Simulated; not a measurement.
## Single-point calculation, with input and output: SiCl₂O

SiCl₂O, computed with CCSD(T)/def2-SVP, RHF.

The geometry was optimised with B3LYP/def2-SVP.

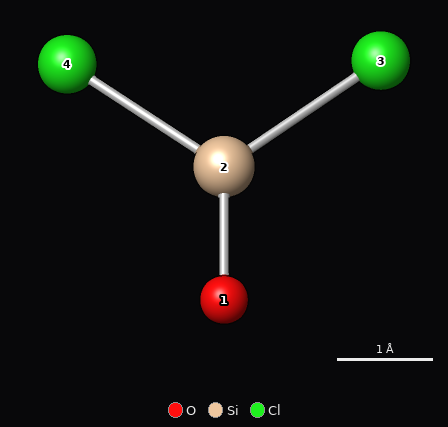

**Figure 1.** The input geometry (ball-and-stick view, seen at a tilt; atoms are numbered from 1 in the order of the input).

Results in brief:

```json
{"quantity": "outcome", "value": "converged"}
{"quantity": "total energy", "value": "−1283.014097 hartree"}
{"quantity": "SCF energy", "value": "−1282.434306 hartree"}
{"quantity": "MP2 energy", "value": "−1282.975968 hartree"}
{"quantity": "CCSD energy", "value": "−1282.997633 hartree"}
{"quantity": "correlation energy", "value": "−0.579791 hartree"}
{"quantity": "(T) correction", "value": "−0.016464 hartree"}
{"quantity": "basis functions", "value": "68"}
{"quantity": "T1 diagnostic", "value": "0.018"}
{"quantity": "SCF solution under orbital rotations", "value": "stable"}
{"quantity": "hardware", "value": "1 thread of Arm Neoverse V2, 24 GiB of memory available, shared host"}
{"quantity": "wall time", "value": "1.4 s"}
{"quantity": "peak memory", "value": "0.14 GiB"}
```

Input file:
```yaml
basis:
  gaussian:
    orbitals: def2-SVP
crystal:
  periodic: [false, false, false]
  atoms:
    - {symbol: O, position_ang: [1.170615, -1.189784, 0.612470]}
    - {symbol: Si, position_ang: [0.362101, -0.201067, -0.221124]}
    - {symbol: Cl, position_ang: [-1.230027, -0.662231, -1.402605]}
    - {symbol: Cl, position_ang: [0.691611, 1.804082, -0.341340]}
correlation:
  method: ccsd_t
  frozen_orbitals: {Cl: 5, O: 1, Si: 5}
scf:
  omitted_lower_state_checks: [cluster_reference, increment]
```

Command:
```bash
dft run run.yaml --threads 1 --pin off --max-ram 3480MiB --events-out events.jsonl --progress --plain --runs-dir runs
```

Output:
```
Functional definition: HF
  name "HF"
  exchange = exact_x
  correlation = 0
these checks for a lower state are left out or cut short: cluster_reference, increment
611 factors; integrals over basis functions are off by at most 1.1e-3 eV
mean field evaluation 1: about -34892.2239 eV, gradient 4.6e1 eV
mean field evaluation 2: about -34892.3020 eV, gradient 4.6e1 eV
mean field evaluation 4: about -34896.7738 eV, gradient 2.8e0 eV
mean field evaluation 8: about -34896.8142 eV, gradient 2.9e-1 eV
mean field -34896.81522497 eV, -1282.4343056067 hartree, gradient 7.3e-6 eV, S^2 0.000000; 0 other end points of the search recorded, 0 dependent functions left out
16 core orbitals not correlated: weight in the atoms' cores, before any rotation towards them, 1.000 or more for the frozen orbitals, at most 0.000 for the correlated occupied ones
reference -34896.81522497 eV, -1282.4343056067 hartree; 12, 12 occupied and 40, 40 virtual orbitals, 611 factors
second order -14.73938215 eV of doubles, -0.00000000 eV of singles
cycle   1  -14.82567102 eV  change   -8.6e-2 eV  update   1.2e-1
cycle   2  -15.20775850 eV  change   -3.8e-1 eV  update   4.6e-2
cycle   3  -15.33497575 eV  change   -1.3e-1 eV  update   2.4e-2
cycle   4  -15.33331684 eV  change    1.7e-3 eV  update   6.4e-3
cycle   5  -15.32853762 eV  change    4.8e-3 eV  update   2.4e-3
cycle   6  -15.32903535 eV  change   -5.0e-4 eV  update   8.8e-4
cycle   7  -15.32888919 eV  change    1.5e-4 eV  update   3.3e-4
cycle   8  -15.32884269 eV  change    4.6e-5 eV  update   1.4e-4
cycle   9  -15.32893125 eV  change   -8.9e-5 eV  update   3.9e-5
cycle  10  -15.32891870 eV  change    1.3e-5 eV  update   1.5e-5
perturbative correction -0.44800614 eV, -0.0164639219 hartree
Total energy: -34912.59214981 eV, -1283.0140969007 hartree
Checks for a lower state left out: cluster_reference, increment
```
